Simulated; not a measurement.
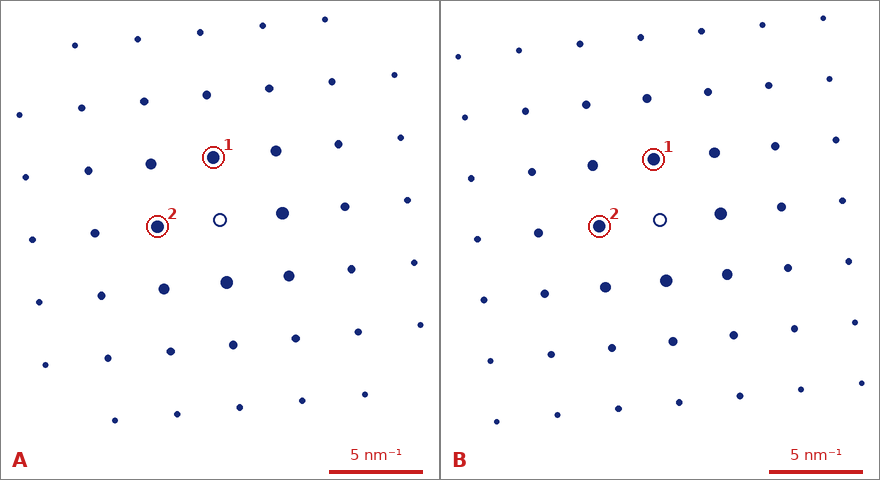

Kinematic electron diffraction patterns (120 kV, B = 0.5 Å², same scale) along [110] of the run's own cell, for the start and the end of one relaxation of Rb2Si with DFT PBE, scalar-relativistic, plane waves, PAW. k mesh 16×16×16. The start is a generated model structure, and the relaxation ends in the nearest stationary point of its symmetry, not necessarily the ground state. Spot 1 is -1 1 0 and spot 2 is 0 0 1 in both.

Start structure:

```
Rb Si
1.0
    -2.14343    2.14343    7.18621
     2.14343   -2.14343    7.18621
     2.14343    2.14343   -7.18621
Rb Si
2 1
Direct
  0.63449 0.63449 0.00000
  0.36551 0.36551 0.00000
  0.00000 0.00000 0.00000
```

Which pattern belongs to the start structure, and which to the relaxed one?

B is the start: its cell gives d(1) = 3.031 Å, d(2) = 3.031 Å and an angle of 90.0°. A is the relaxed structure, with d(1) = 2.948 Å (-2.8 %), d(2) = 2.948 Å (-2.8 %) and 90.0°.

Summarise the relaxation behind the change.

The volume changed by +10.3 % to 48.54 Å³ an atom; with the mean shift removed, the atoms moved by up to 0.22 Å relative to the cell; the space group stayed I4/mmm (No. 139); the free energy fell by 7.2 meV an atom. Relaxed cell: a = 8.883 Å, b = 8.883 Å, c = 8.883 Å, α = 152.86°, β = 152.86°, γ = 38.76°.

Run time: the PBE cell relaxation behind this (3 atoms in its input) needed 4.1 min (wall time) on one thread of Intel Xeon Platinum 8488C (Sapphire Rapids), with a peak memory of 1 GiB. Launch command: `dft run input.yaml --threads 1 --pin off --max-ram 2560MiB --backend cpu --events-out ev --progress --plain --runs-dir out`. The host was shared, so the time is rough. The program was a development build.
